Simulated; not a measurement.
# A breaking trace: C4, between Ag (111) faces with pyramids, part 2 of 5

Aim: conductance and force as the electrodes are drawn apart.

DFT PBE, plane waves, PAW; relaxation of a junction, electrodes held but for their tips (the session's first sound run).

So far. Step 2 (Relaxing the junction, displacement 0 Å): The largest force component on a free atom ends at 0.021 eV/Å, under the limit of 0.05. The apex atoms end 7.97 Å apart, and their nearest bridge atoms lie at 2.06 Å (Ag–C) and 2.06 Å (Ag–C).

## Step 3: Transmission between the leads, displacement 0 Å

This step: DFT PBE, plane waves, PAW; transmission of a junction between electrodes.

The cell is now read as a scatterer between two semi-infinite leads, named by two sites one period apart. The scattering states in its self-consistent potential are matched to the leads' states at each energy. A mesh across the current samples the surface zone of the faces.

input.yaml reads:

```yaml
crystal:
  lattice:
    - [8.8034794258, 0.0, 0.0]
    - [4.4017397129, 7.6240368244, 0.0]
    - [0.0, 0.0, 29.2575920478]
  atoms:
    - { symbol: Ag, position: [0.722222222, 0.722222222, 2.0e-10] }
    - { symbol: Ag, position: [0.722222222, 0.055555556, 2.0e-10] }
    - { symbol: Ag, position: [0.722222222, 0.388888889, 2.0e-10] }
    - { symbol: Ag, position: [0.055555556, 0.722222222, 2.0e-10] }
    - { symbol: Ag, position: [0.0555555557, 0.0555555557, 2.0e-10] }
    - { symbol: Ag, position: [0.0555555557, 0.3888888887, 2.0e-10] }
    - { symbol: Ag, position: [0.388888889, 0.722222222, 2.0e-10] }
    - { symbol: Ag, position: [0.3888888887, 0.0555555557, 2.0e-10] }
    - { symbol: Ag, position: [0.388888889, 0.388888889, 2.0e-10] }
    - { symbol: Ag, position: [0.8333333333, 0.8333333333, 0.0818933977] }
    - { symbol: Ag, position: [0.833333333, 0.166666667, 0.0818933977] }
    - { symbol: Ag, position: [0.833333333, 0.5, 0.0818933977] }
    - { symbol: Ag, position: [0.166666667, 0.833333333, 0.0818933977] }
    - { symbol: Ag, position: [0.1666666667, 0.1666666667, 0.0818933977] }
    - { symbol: Ag, position: [0.166666667, 0.5, 0.0818933977] }
    - { symbol: Ag, position: [0.5, 0.833333333, 0.0818933977] }
    - { symbol: Ag, position: [0.5, 0.166666667, 0.0818933977] }
    - { symbol: Ag, position: [0.5, 0.5, 0.0818933977] }
    - { symbol: Ag, position: [0.9444444443, 0.9444444443, 0.1637867952] }
    - { symbol: Ag, position: [0.944444444, 0.277777778, 0.1637867952] }
    - { symbol: Ag, position: [0.9444444443, 0.6111111113, 0.1637867952] }
    - { symbol: Ag, position: [0.277777778, 0.944444444, 0.1637867952] }
    - { symbol: Ag, position: [0.277777778, 0.277777778, 0.1637867952] }
    - { symbol: Ag, position: [0.277777778, 0.611111111, 0.1637867952] }
    - { symbol: Ag, position: [0.6111111113, 0.9444444443, 0.1637867952] }
    - { symbol: Ag, position: [0.611111111, 0.277777778, 0.1637867952] }
    - { symbol: Ag, position: [0.611111111, 0.611111111, 0.1637867952] }
    - { symbol: Ag, position: [0.3922342177, 0.3922342177, 0.24259235] }
    - { symbol: Ag, position: [0.7155315645, 0.3922342177, 0.24259235] }
    - { symbol: Ag, position: [0.3922342177, 0.7155315645, 0.24259235] }
    - { symbol: Ag, position: [0.5, 0.5, 0.322901025] }
    - { symbol: C, position: [0.5, 0.5, 0.393142407] }
    - { symbol: C, position: [0.5, 0.5, 0.4358922963] }
    - { symbol: C, position: [0.5, 0.5, 0.482214306] }
    - { symbol: C, position: [0.5, 0.5, 0.5249641954] }
    - { symbol: Ag, position: [0.5, 0.5, 0.5952055773] }
    - { symbol: Ag, position: [0.6077657823, 0.6077657823, 0.6755142524] }
    - { symbol: Ag, position: [0.2844684355, 0.6077657823, 0.6755142524] }
    - { symbol: Ag, position: [0.6077657823, 0.2844684355, 0.6755142524] }
    - { symbol: Ag, position: [0.388888889, 0.388888889, 0.7543198072] }
    - { symbol: Ag, position: [0.388888889, 0.722222222, 0.7543198072] }
    - { symbol: Ag, position: [0.3888888887, 0.0555555557, 0.7543198072] }
    - { symbol: Ag, position: [0.722222222, 0.388888889, 0.7543198072] }
    - { symbol: Ag, position: [0.722222222, 0.722222222, 0.7543198072] }
    - { symbol: Ag, position: [0.722222222, 0.055555556, 0.7543198072] }
    - { symbol: Ag, position: [0.0555555557, 0.3888888887, 0.7543198072] }
    - { symbol: Ag, position: [0.055555556, 0.722222222, 0.7543198072] }
    - { symbol: Ag, position: [0.0555555557, 0.0555555557, 0.7543198072] }
    - { symbol: Ag, position: [0.5, 0.5, 0.8362132047] }
    - { symbol: Ag, position: [0.5, 0.833333333, 0.8362132047] }
    - { symbol: Ag, position: [0.5, 0.166666667, 0.8362132047] }
    - { symbol: Ag, position: [0.833333333, 0.5, 0.8362132047] }
    - { symbol: Ag, position: [0.8333333333, 0.8333333333, 0.8362132047] }
    - { symbol: Ag, position: [0.833333333, 0.166666667, 0.8362132047] }
    - { symbol: Ag, position: [0.166666667, 0.5, 0.8362132047] }
    - { symbol: Ag, position: [0.166666667, 0.833333333, 0.8362132047] }
    - { symbol: Ag, position: [0.1666666667, 0.1666666667, 0.8362132047] }
    - { symbol: Ag, position: [0.611111111, 0.611111111, 0.9181066022] }
    - { symbol: Ag, position: [0.6111111113, 0.9444444443, 0.9181066022] }
    - { symbol: Ag, position: [0.611111111, 0.277777778, 0.9181066022] }
    - { symbol: Ag, position: [0.9444444443, 0.6111111113, 0.9181066022] }
    - { symbol: Ag, position: [0.9444444443, 0.9444444443, 0.9181066022] }
    - { symbol: Ag, position: [0.944444444, 0.277777778, 0.9181066022] }
    - { symbol: Ag, position: [0.277777778, 0.611111111, 0.9181066022] }
    - { symbol: Ag, position: [0.277777778, 0.944444444, 0.9181066022] }
    - { symbol: Ag, position: [0.277777778, 0.277777778, 0.9181066022] }
kpoints:
  mp_grid: { grid: [4, 4, 1] }
scf:
  occupations: { method: fermi_dirac, width: 0.1 }
hamiltonian:
  xc: pbe
output:
  transmission:
    leads: [[57, 0]]
    e_range: [-0.42, 0.42]
    de: 0.035
    kmesh: [4, 4]
  write_potential: true
  write_density: true
  volumetric_format: npy
```

Started as:

```
$ dft run input.yaml --threads 16 --pin off --max-ram 61440MiB --backend cuda --events-out ev --progress --plain --runs-dir out --max-vram 78GiB
```

Numbers of over 12 decimals in the logs are rounded to 6 here.

What it wrote:

```text
[...]
Crystal: 66 atoms, lattice volume = 1963.713 Å³
Basis set: ecut = 420 eV, 38335 PW (Γ)
Bands: 717, of which v1, the nominal top of the filled ones, is band 597 counted from 1 (596 counted from 0)
Symmetry: 12 space group operations
[...]
k-points: 4 of 16
[...]
SCF iter   1: F=—  HF=-471603.287020 eV  |F-HF|=—  |Δ(HF+E_count)|=         —  Δρ=4.31e-3  dr2=3.50e0  ethr=1.77e-3  ⟨swp⟩=5.0  Hψ=9948  notcnv=0  defer=337
[...]
SCF iter   6: F=—  HF=-471602.710820 eV  |F-HF|=—  |Δ(HF+E_count)|=   4.74e-3  Δρ=1.37e-3  dr2=4.02e-1  ethr=4.77e-5  ⟨swp⟩=2.0  Hψ=4016  notcnv=0  defer=343
[...]
SCF iter  12: F=—  HF=-471602.679188 eV  |F-HF|=—  |Δ(HF+E_count)|=   2.35e-5  Δρ=1.76e-6  dr2=4.03e-7  ethr=2.42e-8  ⟨swp⟩=1.2  Hψ=2523  notcnv=0  defer=344
[...]
SCF iter  14: F=-471602.700007 eV  HF=-471602.700007 eV  |F-HF|=2.53e-8  |Δ(HF+E_count)|=   5.01e-9  Δρ=4.91e-7  dr2=2.38e-8  ethr=8.38e-12  ⟨swp⟩=2.0  Hψ=4865  notcnv=0
SCF 1 converged in 14 iterations: F = -471602.700007 eV  dr2 = 2.38e-8
[...]
transmission: 22 of 148 steps passed
transmission: 39 of 148 steps passed
[...]
transmission: 148 of 148 steps passed
[...]
SCF converged after 14 iterations
[...]
--- Transmission ---
  basis      : 583 plane waves across, 37 finite elements along
  points     : 4, standing for a mesh of 4 x 4
  on the GPU : 4 of these points
  filling    : by the input's occupations and mesh, since the crystals that have channels conduct as metals do. If one of these is a semiconductor, that mesh has misplaced its level
  energies   : 25 from -0.420000 to 0.420000 eV about the Fermi level, 0.035000 eV apart; the leads are filled to 0.000000 eV, and channels, transmission and decay are at 0.000000 eV
  crystal 0  : Ag9, at the sites [57, 0], period 2.3960 Å, over 14.38 Å; its Hamiltonian steps by up to 34.3 meV: too much for a lead, lay more layers or, if its atoms are ordered, name the step of that order
    offset         : up to 0.0000 Å between an atom of the period and one for which it stands
    filled         : 5.9 meV over the level at which it is neutral
    channels       : 7.687500e0 a spin
    conductance    : 8.8666e14 S/m² at 300 K; may be off by some 0.2 % by where its bands' edges are placed, 11.3 % from the k-mesh, 0.0 % from the distance to neutral
  junction   : crystal 0 to crystal 0, -0.50 to 26.36 Å
    transmission   : 2.278555e-2 a spin
    conductance    : 2.7886e12 S/m² at 300 K (2.7122e12 on every other point, 2.7741e12 on every other energy)
    error estimate : 0.5 % from the energy spacing and 14.0 % from band edges of the leads and from resonances (wavevectors taken as independent; lower de), 4.3 % from the k-mesh, 45.8 % from the steps of its leads' Hamiltonians or their offsets (lay more layers), 2.5 % from the distance to neutral
    resistance     : 3.5748e-1 Ω µm² beyond half of each lead's own
```

Elapsed: 52 s, on 1 × NVIDIA GB200 with 16 threads of Arm Neoverse V2, shared host; peak memory 6.1 GiB.

Numbers from this step:

| Item | Value |
| --- | --- |
| energy at zero smearing | -471602.3249 eV |
| transmission at the Fermi level | 0.02279 |
| step of the lead's Hamiltonian | 34.3 meV |
| conductance | 0.02416 G₀ |
| conductance of the bulk lead, a 3×3 cell, mean over the mesh | 7.681 G₀ |
| channels of the bulk lead, one spin, mean over the mesh | 7.688 |

The transmission, one spin by energy, zero at the Fermi level:

```
energy (eV)  transmission, one spin
     -0.420                  0.0430
     -0.350                   0.234
     -0.280                    1.25
     -0.210                   0.139
     -0.175                  0.0805
     -0.105                  0.0401
     -0.035                  0.0265
      0.000                  0.0228
      0.035                  0.0204
      0.105                  0.0189
      0.175                  0.0161
      0.210                  0.0149
      0.280                  0.0140
      0.350                  0.0101
      0.420                  0.0119
```

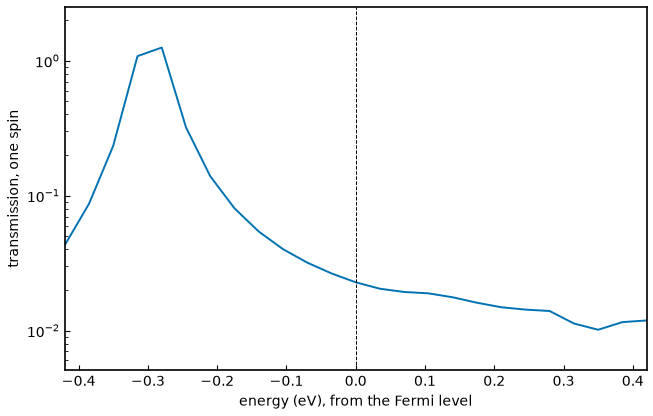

Transmission, one spin, plotted against energy.

Open channels of the lead, one spin against energy, zero at the Fermi level:

```
energy (eV)  open channels of the lead, one spin
     -0.420                                 6.81
     -0.315                                 7.56
     -0.245                                 7.69
     -0.140                                 7.69
     -0.035                                 7.69
      0.000                                 7.69
      0.035                                 7.69
      0.140                                 7.69
      0.245                                 7.69
      0.315                                 7.31
      0.420                                 7.31
```

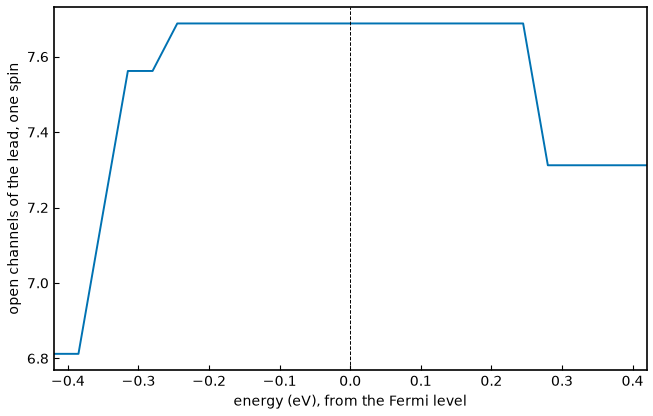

Open channels of the lead, one spin, plotted against energy.

The planar mean of the electrostatic potential energy, less the Fermi level oscillates, so the rows of the table below give means over windows of 2 Å about each position, cut where the curve ends. Its maxima inside the range that stand out by 2 % of the span (Å: eV): 1.2: 1.09, 3.7: 1.01, 6.1: 2.08, 8.3: 3.71, 10.8: 5.26, 12.1: 5.40, 13.3: 5.35, 14.6: 5.35, 16.1: 5.27, 18.4: 3.78, 20.8: 2.09, 23.3: 1.07, 25.7: 0.989, 27.9: 0.865. Its minima: 2.5: -11.9, 4.7: -11.7, 7.0: -1.03, 9.2: 3.10, 11.6: 4.51, 12.9: 4.64, 14.0: 4.60, 15.4: 4.48, 17.6: 3.07, 19.9: -0.958, 22.1: -12.0, 24.4: -12.0, 26.9: -12.0.

Planar mean of the electrostatic potential energy, less the Fermi level against z; means over each step:

```
z (Å)  planar mean of the electrostatic potential energy, less the Fermi level (eV)
    0                                                                         -6.66
    2                                                                         -6.12
    4                                                                         -4.97
    6                                                                         -1.65
    8                                                                          1.91
   10                                                                          4.09
   12                                                                          4.88
   14                                                                          5.05
   16                                                                          4.74
   18                                                                          3.30
   20                                                                         0.427
   22                                                                         -6.59
   24                                                                         -5.99
   26                                                                         -4.73
   28                                                                         -4.39
```

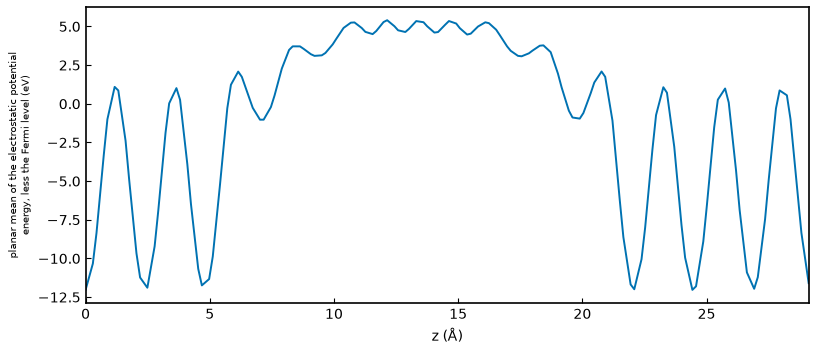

Planar mean of the electrostatic potential energy, less the Fermi level, plotted against z.

By hand: the program gives 2.7886 × 10^12 S/m² over the cell's cross-section of 67.12 Å² = 6.712 × 10^-19 m², so one cell conducts 1.872 × 10^-6 S. Divided by G0 = 2e²/h = 7.748 × 10^-5 S this is 0.0242 G0, a resistance of 534 kΩ.

The conductance is 0.0242 G₀. The lead's Hamiltonian steps by 34.3 meV, which the program calls too much for a lead. The largest term of the program's error estimate is 46 %, from the steps of its leads' Hamiltonians or their offsets.

## Step 4: Relaxation of the scattering region, displacement 0.4 Å

This step: DFT PBE, plane waves, PAW; relaxation of a junction, electrodes held but for their tips.

The electrodes are moved to a displacement of 0.4 Å, starting from the last relaxed geometry, with the added length put in thirds behind each tip atom and into one gap between the tips; the free atoms then relax.

The cell differs from the one that the last finished run ended in (c 29.258 → 29.658 Å).

input.yaml reads:

```yaml
crystal:
  lattice:
    - [8.8034794258, 0.0, 0.0]
    - [4.4017397129, 7.6240368244, 0.0]
    - [0.0, 0.0, 29.6575920478]
  atoms:
    - { symbol: Ag, position: [0.722222222, 0.722222222, 0.0] }
    - { symbol: Ag, position: [0.722222222, 0.055555556, 0.0] }
    - { symbol: Ag, position: [0.722222222, 0.388888889, 0.0] }
    - { symbol: Ag, position: [0.055555556, 0.722222222, 0.0] }
    - { symbol: Ag, position: [0.055555556, 0.055555556, 0.0] }
    - { symbol: Ag, position: [0.055555556, 0.388888889, 0.0] }
    - { symbol: Ag, position: [0.388888889, 0.722222222, 0.0] }
    - { symbol: Ag, position: [0.388888889, 0.055555556, 0.0] }
    - { symbol: Ag, position: [0.388888889, 0.388888889, 0.0] }
    - { symbol: Ag, position: [0.833333333, 0.833333333, 0.080788879] }
    - { symbol: Ag, position: [0.833333333, 0.166666667, 0.080788879] }
    - { symbol: Ag, position: [0.833333333, 0.5, 0.080788879] }
    - { symbol: Ag, position: [0.166666667, 0.833333333, 0.080788879] }
    - { symbol: Ag, position: [0.166666667, 0.166666667, 0.080788879] }
    - { symbol: Ag, position: [0.166666667, 0.5, 0.080788879] }
    - { symbol: Ag, position: [0.5, 0.833333333, 0.080788879] }
    - { symbol: Ag, position: [0.5, 0.166666667, 0.080788879] }
    - { symbol: Ag, position: [0.5, 0.5, 0.080788879] }
    - { symbol: Ag, position: [0.944444444, 0.944444444, 0.161577758] }
    - { symbol: Ag, position: [0.944444444, 0.277777778, 0.161577758] }
    - { symbol: Ag, position: [0.944444444, 0.611111111, 0.161577758] }
    - { symbol: Ag, position: [0.277777778, 0.944444444, 0.161577758] }
    - { symbol: Ag, position: [0.277777778, 0.277777778, 0.161577758] }
    - { symbol: Ag, position: [0.277777778, 0.611111111, 0.161577758] }
    - { symbol: Ag, position: [0.611111111, 0.944444444, 0.161577758] }
    - { symbol: Ag, position: [0.611111111, 0.277777778, 0.161577758] }
    - { symbol: Ag, position: [0.611111111, 0.611111111, 0.161577758] }
    - { symbol: Ag, position: [0.392234218, 0.392234218, 0.239320441] }
    - { symbol: Ag, position: [0.715531565, 0.392234218, 0.239320441] }
    - { symbol: Ag, position: [0.392234218, 0.715531565, 0.239320441] }
    - { symbol: Ag, position: [0.5, 0.5, 0.323041728] }
    - { symbol: C, position: [0.5, 0.5, 0.392335746] }
    - { symbol: C, position: [0.5, 0.5, 0.434509056] }
    - { symbol: C, position: [0.5, 0.5, 0.484702065] }
    - { symbol: C, position: [0.5, 0.5, 0.526875375] }
    - { symbol: Ag, position: [0.5, 0.5, 0.596169392] }
    - { symbol: Ag, position: [0.607765782, 0.607765782, 0.67989068] }
    - { symbol: Ag, position: [0.284468435, 0.607765782, 0.67989068] }
    - { symbol: Ag, position: [0.607765782, 0.284468435, 0.67989068] }
    - { symbol: Ag, position: [0.388888889, 0.388888889, 0.757633363] }
    - { symbol: Ag, position: [0.388888889, 0.722222222, 0.757633363] }
    - { symbol: Ag, position: [0.388888889, 0.055555556, 0.757633363] }
    - { symbol: Ag, position: [0.722222222, 0.388888889, 0.757633363] }
    - { symbol: Ag, position: [0.722222222, 0.722222222, 0.757633363] }
    - { symbol: Ag, position: [0.722222222, 0.055555556, 0.757633363] }
    - { symbol: Ag, position: [0.055555556, 0.388888889, 0.757633363] }
    - { symbol: Ag, position: [0.055555556, 0.722222222, 0.757633363] }
    - { symbol: Ag, position: [0.055555556, 0.055555556, 0.757633363] }
    - { symbol: Ag, position: [0.5, 0.5, 0.838422242] }
    - { symbol: Ag, position: [0.5, 0.833333333, 0.838422242] }
    - { symbol: Ag, position: [0.5, 0.166666667, 0.838422242] }
    - { symbol: Ag, position: [0.833333333, 0.5, 0.838422242] }
    - { symbol: Ag, position: [0.833333333, 0.833333333, 0.838422242] }
    - { symbol: Ag, position: [0.833333333, 0.166666667, 0.838422242] }
    - { symbol: Ag, position: [0.166666667, 0.5, 0.838422242] }
    - { symbol: Ag, position: [0.166666667, 0.833333333, 0.838422242] }
    - { symbol: Ag, position: [0.166666667, 0.166666667, 0.838422242] }
    - { symbol: Ag, position: [0.611111111, 0.611111111, 0.919211121] }
    - { symbol: Ag, position: [0.611111111, 0.944444444, 0.919211121] }
    - { symbol: Ag, position: [0.611111111, 0.277777778, 0.919211121] }
    - { symbol: Ag, position: [0.944444444, 0.611111111, 0.919211121] }
    - { symbol: Ag, position: [0.944444444, 0.944444444, 0.919211121] }
    - { symbol: Ag, position: [0.944444444, 0.277777778, 0.919211121] }
    - { symbol: Ag, position: [0.277777778, 0.611111111, 0.919211121] }
    - { symbol: Ag, position: [0.277777778, 0.944444444, 0.919211121] }
    - { symbol: Ag, position: [0.277777778, 0.277777778, 0.919211121] }
kpoints:
  mp_grid: { grid: [2, 2, 1] }
scf:
  occupations: { method: fermi_dirac, width: 0.1 }
hamiltonian:
  xc: pbe
relax:
  constraints:
    - { sites: [0, 1, 2, 3, 4, 5, 6, 7, 8, 9, 10, 11, 12, 13, 14, 15, 16, 17, 18, 19, 20, 21, 22, 23, 24, 25, 26, 39, 40, 41, 42, 43, 44, 45, 46, 47, 48, 49, 50, 51, 52, 53, 54, 55, 56, 57, 58, 59, 60, 61, 62, 63, 64, 65] }
  f_tol: 0.05
  max_steps: 45
```

What it wrote:

```text
[...]
Crystal: 66 atoms, lattice volume = 1990.560 Å³
Basis set: ecut = 420 eV, 38937 PW (Γ), exchange–correlation on 120×120×400 points (8 copies of the dense FFT grid, shifted against one another)
Bands: 717, of which v1, the nominal top of the filled ones, is band 597 counted from 1 (596 counted from 0)
Symmetry: 12 space group operations
[...]
k-points: 2 of 4
[...]
- { symbol: Ag, position: [0.166666667, 0.833333, 0.080789] }
[...]
- { symbol: C, position: [0.5, 0.500000, 0.394354] }
    - { symbol: C, position: [0.5, 0.500000, 0.436645] }
    - { symbol: C, position: [0.5, 0.500000, 0.482566] }
    - { symbol: C, position: [0.5, 0.500000, 0.524857] }
[...]
- { symbol: Ag, position: [0.944444, 0.277777778, 0.919211] }
    - { symbol: Ag, position: [0.277778, 0.611111111, 0.919211] }
    - { symbol: Ag, position: [0.277777778, 0.944444444, 0.919211] }
    - { symbol: Ag, position: [0.277778, 0.277777778, 0.919211] }
[key lines of the parts left out:]
SCF converged after 5 iterations
```

It took 5.1 s on 1 × NVIDIA GB200 with 16 threads; peak memory 1.7 GiB; 13 s of CPU time.

Relaxation path:

```
step  energy less that of the first step (eV)  largest force component (eV/Å)
   1                                   0.0000                          3.6698
   2                                  -0.2573                          1.9987
   3                                  -0.2971                          0.8733
   4                                  -0.3030                          0.0347
   5                                  -0.3030                          0.0491
```

The run keeps the 12 symmetry operations that it works with, so distortions that break them were not tested.

The atoms that moved most (Å):

```
atom      dx      dy      dz  length
 C34   0.000   0.000  -0.063   0.063
 C33   0.000   0.000   0.063   0.063
 C35   0.000   0.000  -0.060   0.060
 C32   0.000   0.000   0.060   0.060
Ag39   0.000   0.015  -0.036   0.039
Ag38   0.013  -0.007  -0.036   0.039
Ag30   0.000  -0.015   0.036   0.039
Ag29  -0.013   0.007   0.036   0.039
```

By hand: the energy changes by +0.2592 eV over 0.40 Å, a mean force of 0.648 eV/Å × 1.602 = 1.04 nN, on the relaxations' thin mesh.

The largest force component on a free atom ends at 0.049 eV/Å, under the limit of 0.05. The apex atoms end 8.04 Å apart, and their nearest bridge atoms lie at 2.09 Å (Ag–C) and 2.09 Å (Ag–C).

(Part 2 of 5 ends here.)

[Logs are printed without paths, hosts, clocks, repeated set-up lines and the standing remarks that a program may print on its own settings, such as how far it seeks lower states.]

[Hosts, paths, dates, database ids (printed as entryN), source tags and the programs' standing remarks are cut or masked in the printed files.]
